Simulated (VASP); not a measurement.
# AlN(110): electron bands

AlN(110) as a slab 12 Å thick, with a = 3.112 Å and b = 4.401 Å in the plane. The bands below were taken from a PBE calculation by VASP (a plane-wave cutoff of 440 eV and 8 × 6 × 1 k-points). Dots are the computed points. Zero is the top of the valence band.

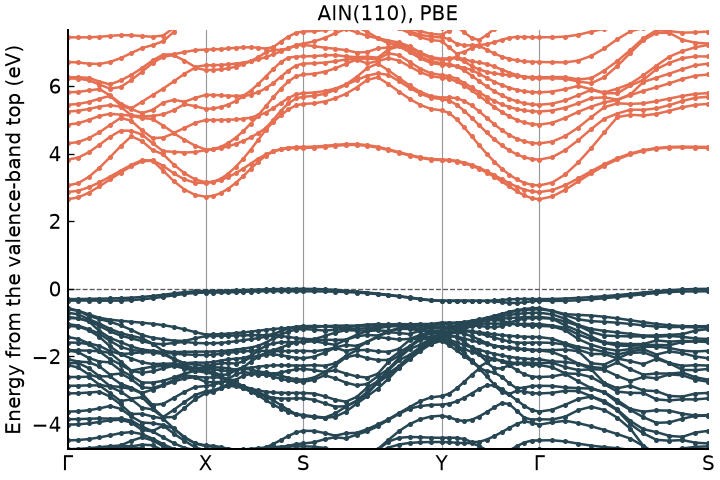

Along this path the valence-band top lies at S and the conduction-band bottom at Γ. The gap between them is 2.65 eV and indirect; the smallest vertical gap is 2.79 eV, at X. Its gap isn't that of the bulk: the slab is thin and has surfaces.

The run (VASP, SCF and bands, PBE, AlN, 18 atoms, k-mesh 8×6×1, cutoff 440 eV) took 4.3 min on 4 MPI ranks of AMD EPYC 7R43 (Zen 3), shared host.
